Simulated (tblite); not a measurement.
Geometry relaxation, with input and output: C$_{3}$H$_{9}$F$_{2}$NSi$_{2}$ (part 1 of 4)

System: C$_{3}$H$_{9}$F$_{2}$NSi$_{2}$.
Method: GFN2-xTB geometry optimisation, gas phase (tblite 0.8.0).

It belongs to a series of runs on one base structure; here: C replaced by Si.

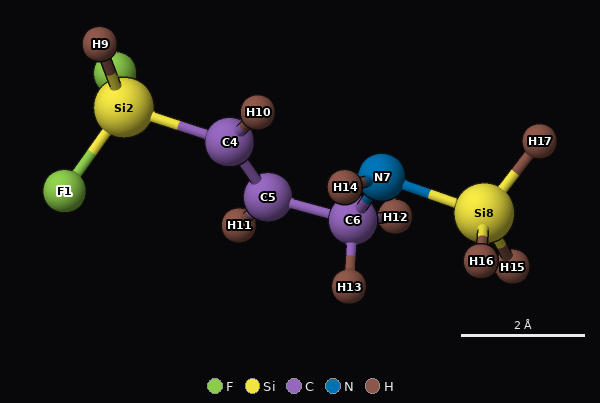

The structure as given in the input (ball-and-stick view, seen at a tilt; atoms are numbered from 1 in the order of the input).

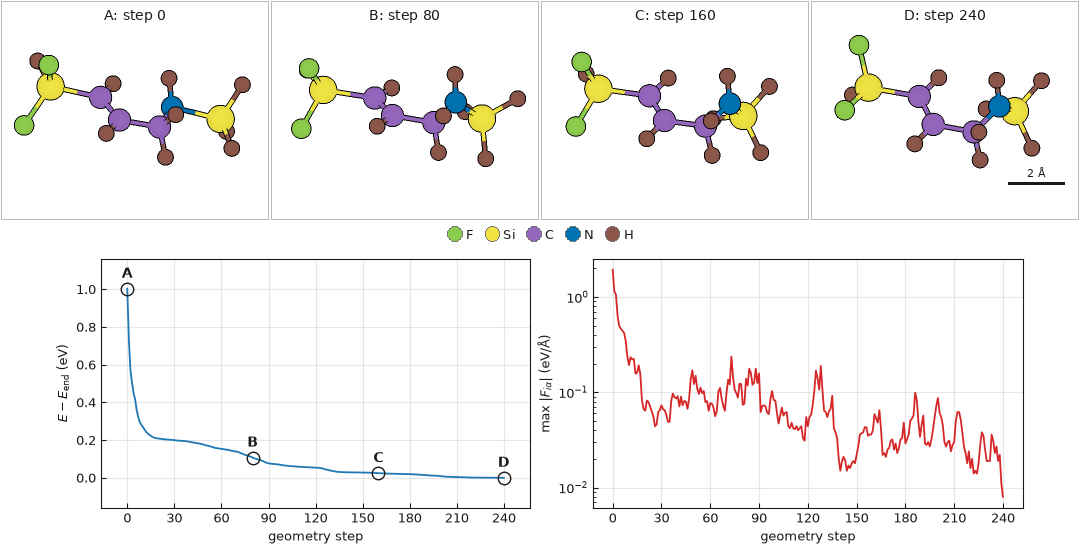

Frames of the relaxation (ball-and-stick view, seen at a tilt) above the curves, on which the letters mark them (steps are counted from 0).

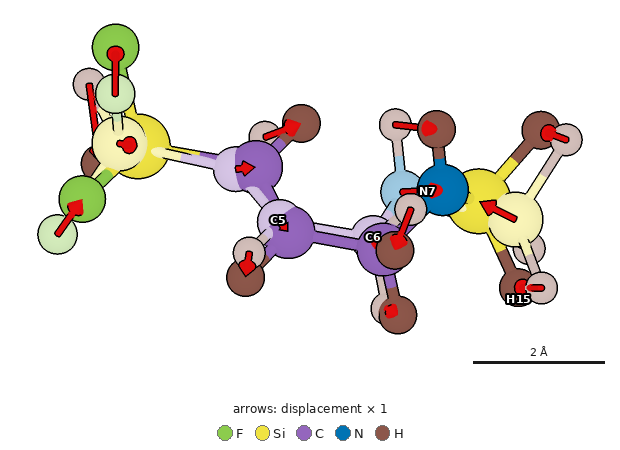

Start (faint) and end (solid) with the displacements as red arrows, at true length (ball-and-stick view, seen at a tilt). The two geometries are laid on each other by the best rigid fit. H17 moves most after the best rigid fit: 1.98 Å. By element the largest moves are H 1.98 Å, F 1.74 Å, N 1.28 Å, Si 0.69 Å, C 0.62 Å. Among the contacts that change: Si2–F3 1.693 → 1.601 Å, N7–Si8 1.803 → 1.720 Å, F1–Si2 1.680 → 1.602 Å, Si2–H9 1.484 → 1.444 Å. Among the angles that change: C6–N7–Si8 106.8° → 123.4°, C4–Si2–H9 108.7° → 119.0°, Si8–N7–H14 110.2° → 118.3°. After 240 geometry steps the energy has fallen by 1.003 eV. The largest force component goes from 1.9 to 0.008 eV/Å. (Atoms are counted from 1 in the order of the input.)

The input and output of the run follow.

Input
```
{"job": {"kind": "relax", "xc": "GFN2-xTB", "basis": "xTB"}, "charge": 0, "multiplicity": 1}
F      3.130300     2.486800     0.292900
Si     3.124500     0.867700     0.739400
F      4.137900     0.031600    -0.329000
C      1.358400     0.314800     0.599300
C      0.708200     0.314000    -0.545000
C     -0.709400    -0.153200    -0.541100
N     -1.175400    -0.554400     0.758700
Si    -2.888300    -1.079300     0.558700
H      3.562500     0.711600     2.149100
H      0.901200    -0.022400     1.547400
H      1.186700     0.647600    -1.470400
H     -0.870800    -0.914400    -1.328400
H     -1.320800     0.754300    -0.813300
H     -1.114800     0.216800     1.461300
H     -3.253400    -1.115100    -0.862500
H     -3.727800    -0.072200     1.247600
H     -3.056100    -2.422100     1.174600
```

The first line tells a small driver script what to run in tblite; the rest is the geometry in Å.

Command:
```bash
OMP_NUM_THREADS=1 python <driver script> task.json out
```

What the program printed
```
step      E/eV     max force
  0    -733.12776    2.122
  1    -733.39406    1.489
  2    -733.55871    1.245
  3    -733.62612    0.684
  4    -733.68124    0.660
  5    -733.71485    0.662
  6    -733.77193    0.551
  7    -733.80883    0.448
  8    -733.83604    0.351
  9    -733.84966    0.252
 10    -733.86231    0.232
 11    -733.87480    0.244
 12    -733.88648    0.229
 13    -733.89552    0.232
 14    -733.90217    0.177
 15    -733.90788    0.172
 16    -733.91314    0.196
 17    -733.91726    0.160
 18    -733.91998    0.114
 19    -733.92149    0.071
 20    -733.92241    0.079
 21    -733.92328    0.094
 22    -733.92440    0.090
 23    -733.92564    0.081
 24    -733.92659    0.070
 25    -733.92715    0.059
 26    -733.92759    0.049
 27    -733.92814    0.057
 28    -733.92891    0.079
 29    -733.92994    0.084
 30    -733.93111    0.078
 31    -733.93215    0.074
 32    -733.93291    0.069
 33    -733.93346    0.063
 34    -733.93398    0.065
 35    -733.93458    0.066
 36    -733.93527    0.082
 37    -733.93606    0.098
 38    -733.93704    0.092
 39    -733.93840    0.095
 40    -733.94017    0.109
 41    -733.94192    0.078
 42    -733.94334    0.099
 43    -733.94457    0.085
 44    -733.94585    0.090
 45    -733.94735    0.091
 46    -733.94893    0.075
 47    -733.95058    0.092
 48    -733.95264    0.158
 49    -733.95545    0.205
 50    -733.95850    0.136
 51    -733.95965    0.219
 52    -733.96251    0.128
 53    -733.96385    0.108
 54    -733.96670    0.147
 55    -733.96938    0.139
 56    -733.97194    0.108
 57    -733.97328    0.090
 58    -733.97415    0.089
 59    -733.97547    0.076
 60    -733.97747    0.088
 61    -733.97920    0.087
 62    -733.98017    0.070
 63    -733.98095    0.062
 64    -733.98173    0.063
 65    -733.98397    0.115
 66    -733.98593    0.122
 67    -733.98805    0.088
 68    -733.98967    0.095
 69    -733.99117    0.081
 70    -733.99220    0.101
 71    -733.99469    0.169
 72    -733.99838    0.153
 73    -734.00174    0.246
 74    -734.00565    0.185
 75    -734.00840    0.121
 76    -734.01166    0.108
 77    -734.01383    0.113
 78    -734.01678    0.157
 79    -734.01940    0.157
 80    -734.02379    0.105
 81    -734.02725    0.092
 82    -734.03004    0.155
 83    -734.03232    0.140
 84    -734.03485    0.194
 85    -734.03736    0.173
 86    -734.04057    0.167
 87    -734.04407    0.154
 88    -734.04860    0.186
 89    -734.05126    0.151
 90    -734.05385    0.165
 91    -734.05523    0.071
 92    -734.05629    0.073
 93    -734.05722    0.073
 94    -734.05782    0.088
 95    -734.05843    0.080
 96    -734.05947    0.080
 97    -734.06093    0.089
 98    -734.06248    0.104
 99    -734.06381    0.086
100    -734.06493    0.085
101    -734.06595    0.080
102    -734.06684    0.063
103    -734.06759    0.065
104    -734.06831    0.071
105    -734.06913    0.070
106    -734.07018    0.071
107    -734.07088    0.070
108    -734.07136    0.055
109    -734.07180    0.044
110    -734.07230    0.050
111    -734.07273    0.066
112    -734.07307    0.057
113    -734.07338    0.049
114    -734.07379    0.047
115    -734.07429    0.057
116    -734.07475    0.046
117    -734.07510    0.041
118    -734.07542    0.042
119    -734.07579    0.059
120    -734.07626    0.052
121    -734.07688    0.056
122    -734.07767    0.063
123    -734.07871    0.093
124    -734.08015    0.122
125    -734.08226    0.185
126    -734.08481    0.148
127    -734.08764    0.125
128    -734.08823    0.214
129    -734.09137    0.116
130    -734.09270    0.073
131    -734.09483    0.083
132    -734.09584    0.066
133    -734.09776    0.074
134    -734.09896    0.072
135    -734.09946    0.093
136    -734.10015    0.049
137    -734.10066    0.054
138    -734.10097    0.043
139    -734.10125    0.022
140    -734.10135    0.019
141    -734.10146    0.022
142    -734.10152    0.025
143    -734.10161    0.022
144    -734.10171    0.019
145    -734.10181    0.022
146    -734.10191    0.021
147    -734.10199    0.023
148    -734.10208    0.021
149    -734.10219    0.023
150    -734.10233    0.028
151    -734.10252    0.032
152    -734.10277    0.038
153    -734.10309    0.037
154    -734.10351    0.041
155    -734.10402    0.052
156    -734.10458    0.056
157    -734.10508    0.045
158    -734.10543    0.058
159    -734.10572    0.060
160    -734.10612    0.057
161    -734.10671    0.070
162    -734.10741    0.063
163    -734.10783    0.050
164    -734.10796    0.071
165    -734.10825    0.042
166    -734.10837    0.026
167    -734.10852    0.024
168    -734.10877    0.025
169    -734.10889    0.030
170    -734.10913    0.031
171    -734.10934    0.036
172    -734.10957    0.035
173    -734.10979    0.032
174    -734.11000    0.034
175    -734.11016    0.028
176    -734.11029    0.030
177    -734.11045    0.034
178    -734.11065    0.037
179    -734.11080    0.050
180    -734.11108    0.039
181    -734.11138    0.036
182    -734.11172    0.038
183    -734.11209    0.060
184    -734.11274    0.059
185    -734.11362    0.062
186    -734.11450    0.105
187    -734.11480    0.094
188    -734.11563    0.059
189    -734.11613    0.037
190    -734.11692    0.047
191    -734.11728    0.083
192    -734.11765    0.040
193    -734.11795    0.031
194    -734.11821    0.037
195    -734.11840    0.029
196    -734.11872    0.040
197    -734.11920    0.050
198    -734.11995    0.085
199    -734.12091    0.111
200    -734.12198    0.130
201    -734.12308    0.070
202    -734.12400    0.062
203    -734.12458    0.062
204    -734.12496    0.040
205    -734.12529    0.028
206    -734.12549    0.040
207    -734.12579    0.036
208    -734.12610    0.033
209    -734.12632    0.039
210    -734.12663    0.041
211    -734.12687    0.070
212    -734.12717    0.069
213    -734.12755    0.062
214    -734.12802    0.064
215    -734.12840    0.050
216    -734.12877    0.034
217    -734.12900    0.028
218    -734.12915    0.021
219    -734.12924    0.027
220    -734.12930    0.018
221    -734.12935    0.023
222    -734.12938    0.015
223    -734.12940    0.017
224    -734.12943    0.020
225    -734.12946    0.021
226    -734.12953    0.035
227    -734.12964    0.048
228    -734.12976    0.047
229    -734.12987    0.032
230    -734.12995    0.022
231    -734.13003    0.021
232    -734.13012    0.022
233    -734.13020    0.041
234    -734.13033    0.033
235    -734.13046    0.026
236    -734.13056    0.028
237    -734.13061    0.020
238    -734.13064    0.026
239    -734.13066    0.016
240    -734.13068    0.008
```

Trajectory as extended XYZ (Å, eV, eV/Å), 48 of the 241 frames kept, from step=0 to step=240
```
17
Properties=species:S:1:pos:R:3:forces:R:3 step=0 energy=-733.12776
F     3.1303    2.4868    0.2929    0.3350  -1.7000   0.3670
Si    3.1245    0.8677    0.7394    0.9920   0.4820  -0.4970
F     4.1379    0.0316   -0.3290   -1.1450   1.2280   1.2980
C     1.3584    0.3148    0.5993    1.0860   0.0590   1.0270
C     0.7082    0.3140   -0.5450   -0.4100  -0.4320  -0.1440
C    -0.7094   -0.1532   -0.5411   -0.1450   1.7310  -0.8550
N    -1.1754   -0.5544    0.7587   -1.9320  -0.5410   0.4680
Si   -2.8883   -1.0793    0.5587    0.5610  -0.0810   0.9250
H     3.5625    0.7116    2.1491    0.1830   0.2100  -0.8440
H     0.9012   -0.0224    1.5474    0.1370   0.1010  -0.8850
H     1.1867    0.6476   -1.4704   -0.4410  -0.2180   0.3260
H    -0.8708   -0.9144   -1.3284    0.0480   0.1930   0.6200
H    -1.3208    0.7543   -0.8133    0.4000  -0.4320  -0.5740
H    -1.1148    0.2168    1.4613    0.1390  -0.7960  -0.9980
H    -3.2534   -1.1151   -0.8625   -0.0230  -0.0270   0.1280
H    -3.7278   -0.0722    1.2476    0.0460  -0.2120  -0.1540
H    -3.0561   -2.4221    1.1746    0.1700   0.4360  -0.2090
17
Properties=species:S:1:pos:R:3:forces:R:3 step=5 energy=-733.71485
F     3.1838    2.4069    0.2990    0.2610   0.0690  -0.0520
Si    3.1438    0.8771    0.7655    0.1940   0.1260  -0.2210
F     4.0950    0.1148   -0.2676    0.1340   0.1240  -0.0190
C     1.4115    0.3095    0.6138   -0.3590  -0.1750  -0.0640
C     0.7076    0.2972   -0.5077   -0.1200   0.0260   0.0880
C    -0.7230   -0.0980   -0.5475   -0.1480   0.3810  -0.4600
N    -1.2607   -0.5585    0.7033   -0.3690  -0.0450   0.1970
Si   -2.9123   -1.0870    0.5961    0.0620   0.0160   0.0860
H     3.6104    0.7350    2.0981    0.4660   0.0500   0.4670
H     0.9106   -0.0243    1.5019   -0.0630  -0.1550   0.2790
H     1.1398    0.6214   -1.4401   -0.0310  -0.0100  -0.1380
H    -0.8644   -0.8913   -1.2797    0.0540  -0.0810  -0.1580
H    -1.3115    0.7738   -0.8971    0.2520  -0.0270  -0.2570
H    -1.1029    0.1542    1.4060    0.0330  -0.1560   0.0740
H    -3.2534   -1.1211   -0.8216   -0.1510  -0.0740  -0.0970
H    -3.7432   -0.0862    1.2445   -0.2750   0.0690   0.1450
H    -3.0380   -2.4114    1.1729    0.0620  -0.1380   0.1300
17
Properties=species:S:1:pos:R:3:forces:R:3 step=10 energy=-733.86231
F     3.2856    2.3998    0.2891   -0.0090   0.0030   0.0920
Si    3.1642    0.8853    0.8019   -0.1220  -0.0920   0.0040
F     4.1310    0.1772   -0.2582    0.0480  -0.0660   0.0170
C     1.4000    0.2804    0.6344    0.0520   0.1270  -0.0220
C     0.6834    0.3045   -0.4887    0.1590  -0.0560   0.0930
C    -0.7580   -0.0650   -0.5957    0.1930  -0.0920   0.0890
N    -1.3461   -0.5179    0.6450   -0.0460   0.1230  -0.1300
Si   -2.9709   -1.0916    0.6228   -0.1290   0.0500  -0.1760
H     3.7445    0.7729    2.1275   -0.0200   0.0540  -0.1860
H     0.9073   -0.0654    1.5398    0.1080   0.0310  -0.1340
H     1.1093    0.6057   -1.4407    0.0810   0.0630   0.1880
H    -0.8503   -0.8885   -1.3110   -0.0360   0.0860  -0.0710
H    -1.2752    0.8116   -1.0243   -0.0420  -0.0810   0.0150
H    -1.0875    0.0829    1.4138    0.0070   0.0090  -0.0110
H    -3.3034   -1.1516   -0.8088   -0.1520  -0.0840   0.1360
H    -3.8297   -0.0959    1.2808   -0.0880  -0.1860   0.0300
H    -3.0112   -2.4322    1.2118   -0.0050   0.1120   0.0660
17
Properties=species:S:1:pos:R:3:forces:R:3 step=15 energy=-733.90788
F     3.3194    2.4000    0.3155   -0.0680   0.0510  -0.0070
Si    3.1730    0.8793    0.7995    0.1450   0.0650  -0.0070
F     4.1575    0.1758   -0.2489   -0.0350  -0.0840  -0.0260
C     1.4090    0.2940    0.6481    0.0660  -0.0900   0.0290
C     0.6973    0.2959   -0.4738   -0.0530   0.0720  -0.0530
C    -0.7431   -0.0645   -0.6122   -0.0970   0.0350  -0.0400
N    -1.4019   -0.4697    0.6046    0.0430  -0.0960  -0.0020
Si   -3.0094   -1.0826    0.6100    0.0330  -0.0260   0.0830
H     3.7980    0.8016    2.0984   -0.0340  -0.0420   0.0180
H     0.9312   -0.0784    1.5422   -0.0050   0.0050   0.1270
H     1.1378    0.6279   -1.4023    0.0730   0.0500  -0.0650
H    -0.8458   -0.8699   -1.3473    0.0730  -0.0870   0.0630
H    -1.2527    0.8004   -1.0662    0.0580   0.1600  -0.0250
H    -1.0846    0.0529    1.4070   -0.0300   0.0340  -0.0700
H    -3.3871   -1.1945   -0.7941   -0.1060  -0.0410  -0.0660
H    -3.9033   -0.1555    1.3098   -0.0620  -0.0300   0.0100
H    -3.0024   -2.4008    1.2494   -0.0020   0.0230   0.0310
17
Properties=species:S:1:pos:R:3:forces:R:3 step=20 energy=-733.92241
F     3.3107    2.4110    0.3220   -0.0190  -0.0370  -0.0320
Si    3.1881    0.8830    0.7931   -0.0370  -0.0240   0.0060
F     4.1570    0.1543   -0.2531   -0.0340   0.0150  -0.0170
C     1.4219    0.2840    0.6519   -0.0270   0.0200  -0.0060
C     0.7039    0.3066   -0.4691    0.0070  -0.0040   0.0200
C    -0.7417   -0.0546   -0.6231    0.0420   0.0220   0.0050
N    -1.4071   -0.4733    0.5878   -0.0080   0.0270  -0.0220
Si   -3.0197   -1.0831    0.6081    0.0270  -0.0130  -0.0010
H     3.8046    0.7995    2.0938    0.0100  -0.0240   0.0320
H     0.9468   -0.0759    1.5567    0.0280  -0.0030  -0.0090
H     1.1590    0.6452   -1.3926   -0.0320  -0.0010   0.0180
H    -0.8291   -0.8754   -1.3444    0.0400   0.0640  -0.0230
H    -1.2350    0.8238   -1.0793    0.0330  -0.0410   0.0050
H    -1.0931    0.0559    1.3873   -0.0480   0.0250  -0.0130
H    -3.4361   -1.2172   -0.7892   -0.0160  -0.0120   0.0350
H    -3.9374   -0.1841    1.3185    0.0100   0.0130  -0.0250
H    -2.9998   -2.3874    1.2711    0.0230  -0.0280   0.0250
17
Properties=species:S:1:pos:R:3:forces:R:3 step=26 energy=-733.92759
F     3.2991    2.3996    0.3099    0.0110  -0.0050   0.0020
Si    3.1897    0.8770    0.7991   -0.0180  -0.0110  -0.0090
F     4.1415    0.1503   -0.2635    0.0010  -0.0040  -0.0010
C     1.4232    0.2859    0.6604    0.0070  -0.0080   0.0250
C     0.7083    0.3136   -0.4614    0.0180   0.0090   0.0280
C    -0.7335   -0.0465   -0.6265    0.0040   0.0060  -0.0120
N    -1.4136   -0.4647    0.5750   -0.0010  -0.0010  -0.0020
Si   -3.0181   -1.0931    0.6113   -0.0250  -0.0050  -0.0280
H     3.8100    0.7870    2.0999    0.0050  -0.0040  -0.0260
H     0.9569   -0.0803    1.5662   -0.0440  -0.0100  -0.0180
H     1.1595    0.6559   -1.3853    0.0180   0.0110   0.0390
H    -0.8033   -0.8581   -1.3579   -0.0260  -0.0260  -0.0060
H    -1.2170    0.8306   -1.0890   -0.0360   0.0330  -0.0080
H    -1.1166    0.0724    1.3751    0.0040   0.0420   0.0020
H    -3.4646   -1.2359   -0.7748    0.0210  -0.0340   0.0030
H    -3.9437   -0.1914    1.3101    0.0300   0.0040   0.0030
H    -2.9849   -2.3904    1.2910    0.0300   0.0040   0.0060
```

Run time: the GFN2-xTB geometry optimisation behind this (17 atoms in its input) took 1.6 s of wall time on one thread of Arm Neoverse V2, with a peak memory of 0.18 GiB. The host was shared with other jobs, which can slow a run.
